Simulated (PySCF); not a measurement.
## BNH$_{2}$: frequency calculation

BNH$_{2}$, computed with RKS PBE0-D4/def2-TZVP, density fitting (PySCF 2.14.0).

The geometry comes from this level: PBE0-D4/def2-TZVP.

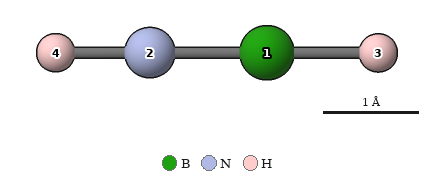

**Figure 1.** The structure as given in the input (ball-and-stick view, seen on its broad side; atoms are numbered from 1 in the order of the input). Bond lengths as drawn: B–H 1.17 Å, B–N 1.23 Å and H–N 0.99 Å.

Input file:
```python
import json, numpy as np
from pyscf import gto, scf, dft, mp, cc
EV, BOHR = 27.211386245988, 0.529177210903
mol = gto.M(atom="""
B -0.552980 -0.221432 -0.999504
N -0.106545 -0.882034 -0.059554
H -0.977115 0.406291 -1.893504
H 0.254405 -1.412153 0.696754
""", basis="def2-tzvp", charge=0, spin=0, max_memory=8670, verbose=0)
def mean_field(mol, dm=None):
    mf = dft.RKS(mol, xc="pbe0").density_fit()
    mf.conv_tol = 1e-9; mf.grids.level = 4
    mf.kernel(dm0=dm)
    if not mf.converged: mf = mf.newton().run(mf.mo_coeff, mf.mo_occ)
    assert mf.converged
    return mf
def d4(mol):
    from pyscf.dispersion.dftd4 import DFTD4Dispersion
    real = gto.M(atom=[(mol.atom_pure_symbol(i), mol.atom_coord(i)) for i in range(4)], unit='B', charge=mol.charge, spin=None, basis='def2-svp', verbose=0)
    r = DFTD4Dispersion(real, xc="pbe0", atm=True).get_dispersion(grad=True); return r["energy"], r["gradient"]
def energy_and_gradient(mol, dm=None):
    mf = mean_field(mol, dm); e, g = d4(mol)
    return mf, (mf.e_tot + e) * EV, (mf.nuc_grad_method().kernel()[:4] + g) * EV / BOHR
out = {}
from pyscf.hessian import thermo
mf = mean_field(mol); n = mol.natm; h = mf.Hessian().kernel(); x0 = mol.atom_coords()
for i in range(n):
    for a in range(3):
        g = []
        for s in (1, -1):
            x = x0.copy(); x[i, a] += s * 0.005; g.append(d4(mol.set_geom_(x, unit='B', inplace=False))[1])
        h[i, :, a, :] += (g[0] - g[1]) / 0.01
for i in range(n): h[i, i] -= h[i].sum(0)  # translational sum rule: the analytic Hessian lacks the grid's response
w = thermo.harmonic_analysis(mol, h, imaginary_freq=False)['freq_wavenumber']; r = w[w > 0] * 1.239842e-4; T = [298.15, 498.15, 698.15, 898.15]
print("Vibrations: " + " ".join(f"{a:.2f}" for a in w) + f" cm⁻¹, zero-point energy {r.sum() / 2:.6f} eV")
A = [r.sum() / 2 + 8.617333e-5 * t * np.log(1 - np.exp(-r / 8.617333e-5 / t)).sum() for t in T]
out.update(energy=(mf.e_tot + d4(mol)[0]) * EV, converged=True, hessian=(h.transpose(0, 2, 1, 3).reshape(3 * n, -1) * EV / BOHR**2).round(5).tolist(), temperatures=T, free_energy=A)
out['s2'] = mf.spin_square()[0]; out['nelec'] = mol.nelec
print(f"Total energy {out['energy']:.6f} eV, <S^2> {out['s2']:.4f}")
json.dump(out, open("out.json", "w"), default=float)
```

Hardware: 4 threads of Arm Neoverse V1, 23 GiB of memory available, shared host.

Command:
```bash
OMP_NUM_THREADS=4 python run.py
```

The program's output:
```
Vibrations: 475.23 475.28 749.71 749.77 1860.12 2885.95 3893.42 cm⁻¹, zero-point energy 0.687460 eV
Total energy -2196.736243 eV, <S^2> 0.0000
```

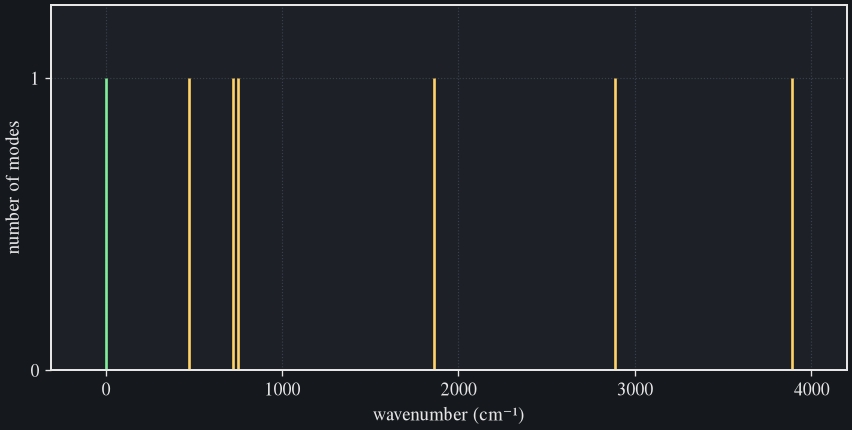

**Figure 2.** Harmonic vibrational wavenumbers from the force constants; neighbouring modes closer than 18 cm⁻¹ are counted in one stick. 7 modes from 0i to 3893 cm⁻¹, none imaginary.

Summary:

| quantity | value |
| --- | --- |
| outcome | converged |
| total energy | −2196.7362 eV |
| wall time | 14 s (CPU time 45 s) |
| peak memory | 1 GiB |
